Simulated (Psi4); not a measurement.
Excited-state calculation, with input and output: CH5FOSi

CH5FOSi, computed with TDA (B3LYP)/cc-pVDZ, RKS (Psi4 1.11).

The geometry comes from this level: PBE0-D4/def2-TZVP.

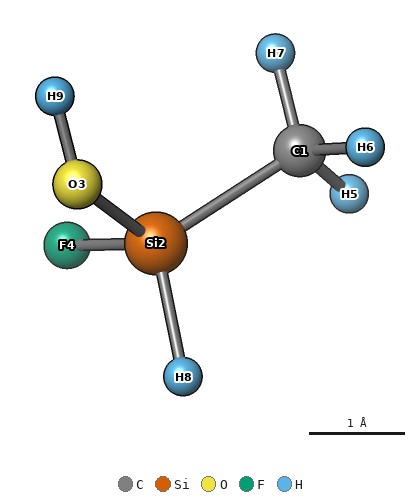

*The input geometry (ball-and-stick view, seen at a tilt; atoms are numbered from 1 in the order of the input).*

Bond lengths as drawn: C–H 1.09 Å, C–Si 1.85 Å, F–Si 1.60 Å, H–O 0.96 Å, H–Si 1.48 Å and O–Si 1.63 Å.

## Input (ch5fosi.inp)
```python
memory 1600 mb

molecule {
  C     -2.00159791     0.72319819     0.38191365
  Si     1.13137903    -0.11224973    -0.92917834
  O      3.21215647    -0.80502333     1.24495157
  F      0.72962326    -2.49292670    -2.75370891
  H     -3.32459517     1.17956705    -1.13667026
  H     -1.85590003     2.36537019     1.62535344
  H     -2.80435357    -0.84092813     1.46775028
  H      2.29412752     1.92374119    -2.44265999
  H      2.78659014    -2.02786510     2.50993424
  units bohr
  symmetry c1
}

set basis cc-pVDZ
set puream true
set scf_type pk
set dft_radial_points 99
set dft_spherical_points 590
set d_convergence 1e-06
set e_convergence 1e-06
set save_jk true

from psi4.driver.procrouting.response.scf_response import tdscf_excitations
e_tot, wfn = energy('b3lyp', return_wfn=True)
states = tdscf_excitations(wfn, states=4, tda=True)
```

Hardware: 1 thread of Intel Xeon (Granite Rapids), 12 GiB of memory available, shared host.

Command:
```bash
psi4 -n 1 ch5fosi.inp ch5fosi.out
```

## What the program printed
```
Psi4 1.11 release

   => Loading Basis Set <=

    Name: CC-PVDZ
    Role: ORBITAL
    Keyword: BASIS

         ---------------------------------------------------------
                                   SCF
                              RKS Reference
                        1 Threads,   1525 MiB Core
         ---------------------------------------------------------

  ==> Geometry <==

    Molecular point group: c1
    Full point group: C1

    Geometry (in Bohr), charge = 0, multiplicity = 1:

       Center              X                  Y                   Z               Mass
    ------------   -----------------  -----------------  -----------------  -----------------
         C           -2.875824551762     1.374118214190     1.029040672782    12.000000000000
         SI           0.257152388238     0.538670294190    -0.282051317218    27.976926534650
         O            2.337929828238    -0.154103305810     1.892078592782    15.994914619570
         F           -0.144603381762    -1.842006675810    -2.106581887218    18.998403162730
         H           -4.198821811762     1.830487074190    -0.489543237218     1.007825032230
         H           -2.730126671762     3.016290214190     2.272480462782     1.007825032230
         H           -3.678580211762    -0.190008105810     2.114877302782     1.007825032230
         H            1.419900878238     2.574661214190    -1.795532967218     1.007825032230
         H            1.912363498238    -1.376945075810     3.157061262782     1.007825032230

  Running in c1 symmetry.

  Rotational constants: A =      0.22121  B =      0.20108  C =      0.12319 [cm^-1]
  Rotational constants: A =   6631.73877  B =   6028.23381  C =   3693.13417 [MHz]
  Nuclear repulsion =  183.330196270311603

  Charge       = 0
  Multiplicity = 1
  Electrons    = 42
  Nalpha       = 21
  Nbeta        = 21

  ==> Algorithm <==

  SCF Algorithm Type is PK.
  DIIS enabled.
  MOM disabled.
  Fractional occupation disabled.
  Guess Type is SAD.
  Energy threshold   = 1.00e-06
  Density threshold  = 1.00e-06
  Integral threshold = 1.00e-12

  ==> Primary Basis <==

  Basis Set: CC-PVDZ
    Blend: CC-PVDZ
    Number of shells: 41
    Number of basis functions: 85
    Number of Cartesian functions: 89
    Spherical Harmonics?: true
    Max angular momentum: 2

  ==> DFT Potential <==

   => LibXC <=

    Version 7.1.2

   => Composite Functional: B3LYP <=

    B3LYP Hyb-GGA Exchange-Correlation Functional

    Deriv               =              1
    GGA                 =           TRUE
    Meta                =          FALSE

    Exchange Hybrid     =           TRUE
    MP2 Hybrid          =          FALSE

   => Exchange Functionals <=

    0.0800   Slater exchange
    0.7200         Becke 88

   => Exact (HF) Exchange <=

    0.2000               HF

   => Correlation Functionals <=

    0.1900   Vosko, Wilk & Nusair (VWN5_RPA)
    0.8100   Lee, Yang & Parr

   => LibXC Density Thresholds  <==

    XC_HYB_GGA_XC_B3LYP:  1.00E-15

   => Molecular Quadrature <=

    Radial Scheme          =       TREUTLER
    Pruning Scheme         =           NONE
    Nuclear Scheme         =       TREUTLER

    Blocking Scheme        =         OCTREE
    BS radius alpha        =              1
    Pruning alpha          =              1
    Radial Points          =             99
    Spherical Points       =            590
    Total Points           =         498556
    Total Blocks           =           3517
    Max Points             =            256
    Max Functions          =             85
    Weights Tolerance      =       1.00E-15

  ==> Integral Setup <==

  Using in-core PK algorithm.
   Calculation information:
      Number of atoms:                   9
      Number of AO shells:              41
      Number of primitives:            141
      Number of atomic orbitals:        89
      Number of basis functions:        85

      Integral cutoff                 1.00e-12
      Number of threads:                 1

  Performing in-core PK
  Using 13362680 doubles for integral storage.
  We computed 363948 shell quartets total.
  Whereas there are 371091 unique shell quartets.

  ==> DiskJK: Disk-Based J/K Matrices <==

    J tasked:                  Yes
    K tasked:                  Yes
    wK tasked:                  No
    Memory [MiB]:              398
    Schwarz Cutoff:          1E-12

  Cached 50.0% of DFT collocation blocks in 0.495 [GiB].

  Minimum eigenvalue in the overlap matrix is 1.2034724820E-02.
  Reciprocal condition number of the overlap matrix is 2.3775977896E-03.
    Using symmetric orthogonalization.

  ==> Pre-Iterations <==

  SCF Guess: Superposition of Atomic Densities via on-the-fly atomic UHF (no occupation information).

   -------------------------
    Irrep   Nso     Nmo
   -------------------------
     A         85      85
   -------------------------
    Total      85      85
   -------------------------

  ==> Iterations <==

                        Total Energy        Delta E     RMS |[F,P]|

   @RKS iter SAD:  -505.19806778205754   -5.05198e+02   0.00000e+00
   @RKS iter   1:  -505.43404274906084   -2.35975e-01   1.09363e-02 DIIS/ADIIS
   @RKS iter   2:  -505.16432370628507    2.69719e-01   1.42699e-02 DIIS/ADIIS
   @RKS iter   3:  -505.79384467254556   -6.29521e-01   1.71682e-03 DIIS/ADIIS
   @RKS iter   4:  -505.80196709277658   -8.12242e-03   6.07904e-04 DIIS/ADIIS
   @RKS iter   5:  -505.80313429781427   -1.16721e-03   9.45161e-05 DIIS
   @RKS iter   6:  -505.80315805150519   -2.37537e-05   4.13352e-05 DIIS
   @RKS iter   7:  -505.80316248965073   -4.43815e-06   7.54239e-06 DIIS
   @RKS iter   8:  -505.80316265649066   -1.66840e-07   1.05586e-06 DIIS
   @RKS iter   9:  -505.80316266126249   -4.77183e-09   1.74367e-07 DIIS
  Energy and wave function converged.

  ==> Post-Iterations <==

   Electrons on quadrature grid:
      Ntotal   =   42.0000015992 ; deviation = 1.599e-06

    Orbital Energies [Eh]
    ---------------------

    Doubly Occupied:

       1A    -66.191335     2A    -24.673276     3A    -19.145510
       4A    -10.178376     5A     -5.331947     6A     -3.693089
       7A     -3.690563     8A     -3.688340     9A     -1.175161
      10A     -1.012387    11A     -0.712059    12A     -0.570219
      13A     -0.495254    14A     -0.445243    15A     -0.431236
      16A     -0.419759    17A     -0.408947    18A     -0.391897
      19A     -0.361980    20A     -0.337843    21A     -0.310261

    Virtual:

      22A      0.037437    23A      0.067681    24A      0.071458
      25A      0.104252    26A      0.121621    27A      0.133621
      28A      0.145108    29A      0.171215    30A      0.282565
      31A      0.326306    32A      0.357376    33A      0.370312
      34A      0.373163    35A      0.419481    36A      0.445137
      37A      0.518286    38A      0.549240    39A      0.561978
      40A      0.624970    41A      0.631131    42A      0.647956
      43A      0.698123    44A      0.740244    45A      0.800711
      46A      0.841761    47A      0.993919    48A      1.009910
      49A      1.074051    50A      1.091024    51A      1.114505
      52A      1.164270    53A      1.264706    54A      1.287537
      55A      1.320626    56A      1.357795    57A      1.408194
      58A      1.480812    59A      1.497365    60A      1.516586
      61A      1.614261    62A      1.633321    63A      1.642469
      64A      1.736409    65A      1.762858    66A      1.857760
      67A      1.932227    68A      1.973482    69A      2.117599
      70A      2.125871    71A      2.144353    72A      2.265608
      73A      2.420007    74A      2.437654    75A      2.461714
      76A      2.709928    77A      2.830173    78A      2.912340
      79A      3.067941    80A      3.585132    81A      3.593383
      82A      3.624587    83A      3.658652    84A      3.670915
      85A      3.871841

    Final Occupation by Irrep:
              A
    DOCC [    21 ]
    NA   [    21 ]
    NB   [    21 ]

  @RKS Final Energy:  -505.80316266126249

   => Energetics <=

    Nuclear Repulsion Energy =            183.3301962703116033
    One-Electron Energy =               -1063.5390606623882377
    Two-Electron Energy =                 412.7070545879533938
    DFT Exchange-Correlation Energy =     -38.3013528571392285
    Empirical Dispersion Energy =           0.0000000000000000
    VV10 Nonlocal Energy =                  0.0000000000000000
    Total Energy =                       -505.8031626612624905

Computation Completed

Properties will be evaluated at   0.000000,   0.000000,   0.000000 [a0]

Properties computed using the SCF density matrix

 Multipole Moments:

 ------------------------------------------------------------------------------------
     Multipole            Electronic (a.u.)      Nuclear  (a.u.)        Total (a.u.)
 ------------------------------------------------------------------------------------

 L = 1.  Multiply by 2.5417464519 to convert [e a0] to [Debye]
 Dipole X            :          3.0251383           -3.5280700           -0.5029317
 Dipole Y            :         -3.7334644            3.8296922            0.0962278
 Dipole Z            :         -2.9648626            3.6622602            0.6973976
 Magnitude           :                                                    0.8651957

 ------------------------------------------------------------------------------------

	total time  =         12 seconds =       0.20 minutes

******************************************************************************************
**********                               WARNING                                **********
**********       The names of excited state variables changed between 1.5       **********
**********     and 1.6. For a quick solution, remove the symmetry specifier     **********
**********   from the variable name. For full details, see 'Notes on Psivars'   **********
**********                        in the documentation.                         **********
******************************************************************************************

         ---------------------------------------------------------
                         TDSCF excitation energies
         ---------------------------------------------------------

  ==> Options <==

     Residual threshold  : 1.0000e-04
     Initial guess       : denominators
     Reference           : RHF
     Solver type         : TDA (Davidson)

  ==> Requested Excitations <==

      4 singlet states with A symmetry

  ==> Seeking the lowest 4 singlet states with A symmetry

                         Generalized Davidson Solver

  ==> Options <==

    Max number of iterations        = 60
    Eigenvector tolerance           = 1.0000e-04
    Max number of expansion vectors = 800

  => Iterations <=
                           Max[D[value]]     Max[|R|]   # vectors
  DavidsonSolver iter   1:   3.44377e-01  4.88515e-02     16
  DavidsonSolver iter   2:   2.74675e-03  1.63544e-02     20
  DavidsonSolver iter   3:   2.76263e-04  3.86779e-03     24
  DavidsonSolver iter   4:   1.32711e-05  5.48813e-04     28
  DavidsonSolver iter   5:   4.22156e-07  1.17835e-04     32
  DavidsonSolver iter   6:   1.90337e-08  9.77982e-05     34      Converged

******************************************************************************************
**********                               WARNING                                **********
**********  Length-gauge rotatory strengths are **NOT** gauge-origin invariant  **********
******************************************************************************************

                                    Excitation Energy         Total Energy        Oscillator Strength             Rotatory Strength
     #   Sym: GS->ES (Trans)        au              eV              au          au (length)    au (velocity)    au (length)    au (velocity)
    ---- -------------------- --------------- --------------- --------------- --------------- --------------- --------------- ---------------
     1        A->A (1 A)       0.30525         8.30640        -505.49791       0.0357          0.0625         -0.0271         -0.0512
     2        A->A (1 A)       0.32676         8.89161        -505.47640       0.0157          0.0271         -0.0049          0.0262
     3        A->A (1 A)       0.33513         9.11932        -505.46803       0.0016          0.0040          0.0319          0.0410
     4        A->A (1 A)       0.34140         9.28992        -505.46176       0.1046          0.0752          0.0314          0.0315

Contributing excitations
Only contributions with abs(coeff) > 1.00e-01 will be printed:

Excited State    1 (1 A):   0.30525 au   149.26 nm f = 0.0357
  Sums of squares: Xssq =  1.000000e+00
     20a  ->  22a    -0.218219 ( 4.762%)
     21a  ->  22a    -0.958583 (91.888%)
     21a  ->  23a     0.119502 ( 1.428%)

Excited State    2 (1 A):   0.32676 au   139.44 nm f = 0.0157
  Sums of squares: Xssq =  1.000000e+00
     19a  ->  22a    -0.107260 ( 1.150%)
     20a  ->  22a    -0.951458 (90.527%)
     20a  ->  23a     0.108388 ( 1.175%)
     21a  ->  22a     0.212210 ( 4.503%)

Excited State    3 (1 A):   0.33513 au   135.96 nm f = 0.0016
  Sums of squares: Xssq =  1.000000e+00
     21a  ->  23a     0.535658 (28.693%)
     21a  ->  24a    -0.826708 (68.345%)

Excited State    4 (1 A):   0.34140 au   133.46 nm f = 0.1046
  Sums of squares: Xssq =  1.000000e+00
     21a  ->  22a    -0.135496 ( 1.836%)
     21a  ->  23a    -0.824169 (67.925%)
     21a  ->  24a    -0.520753 (27.118%)

******************************************************************************************
**********                               WARNING                                **********
**********       The names of excited state variables changed between 1.5       **********
**********     and 1.6. For a quick solution, remove the symmetry specifier     **********
**********   from the variable name. For full details, see 'Notes on Psivars'   **********
**********                        in the documentation.                         **********
******************************************************************************************

    Psi4 run time: 0:00:32.95
```

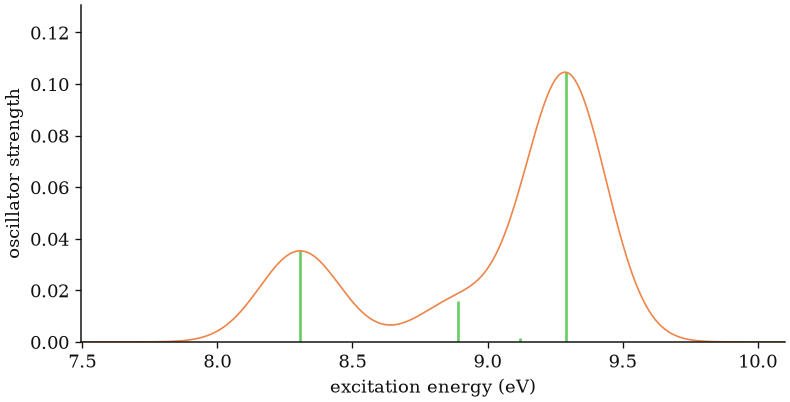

*Computed excitations as sticks (degenerate states added up, dark ones marked on the axis), with a Gaussian envelope of 0.35 eV full width at half maximum, scaled to the tallest.*

Of the 4 states the lowest lies at 8.31 eV (f = 0.036); the strongest line is at 9.29 eV, or 133 nm (f = 0.105).

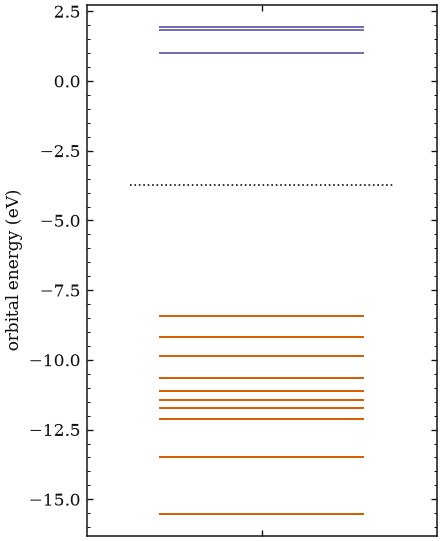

*Orbital energies near the frontier; the dotted line parts filled from empty levels, and levels within 0.02 eV of each other stand side by side.*

Highest filled −8.44 eV, lowest empty 1.02 eV, 9.46 eV apart.

## Results in brief

```json
{"quantity": "outcome", "value": "converged"}
{"quantity": "total energy", "value": "−505.803163 hartree"}
{"quantity": "basis functions", "value": "85"}
{"quantity": "HOMO", "value": "−8.44 eV"}
{"quantity": "LUMO", "value": "1.02 eV"}
{"quantity": "dipole moment", "value": "2.20 D"}
{"quantity": "lowest excitation", "value": "8.31 eV"}
{"quantity": "wall time", "value": "34 s"}
{"quantity": "peak memory", "value": "0.96 GiB"}
```
